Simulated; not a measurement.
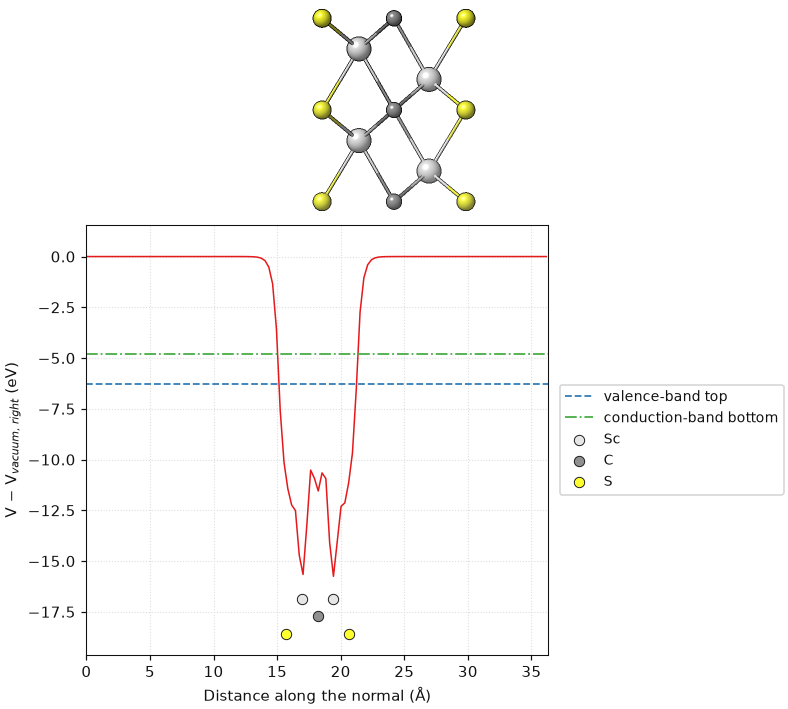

Plane-averaged electrostatic potential energy of an electron across the slab; circles at the bottom mark the heights of the atoms (positions after relaxation). The structure is drawn too.

Calculation on Sc₂CS₂ (slab), 5 atoms in the cell, M2XT2-hcp type.

Computed with an electronic-structure code: DFT PBE+D3(BJ), scalar-relativistic, plane waves, PAW, no spin polarisation, 12×12×1 k mesh, 420 eV cutoff.

What are the ionisation potential and the electron affinity of the slab?

Answer. From the vacuum level at the right face the ionisation potential is 6.26 eV and the electron affinity 4.82 eV; the left face gives the same. The slab's gap, their difference before rounding, is 1.43 eV. The two vacuum levels agree, so the slab has no net dipole along its normal.

How thick are slab and vacuum?

Answer. The outermost atoms are 5.0 Å apart, which leaves 31.4 Å of vacuum in a cell 36.3 Å high.

Run time: the PBE+D3(BJ) cell relaxation behind this (5 atoms in its input) took 2 min on one thread (processor not recorded). The program was a development build.
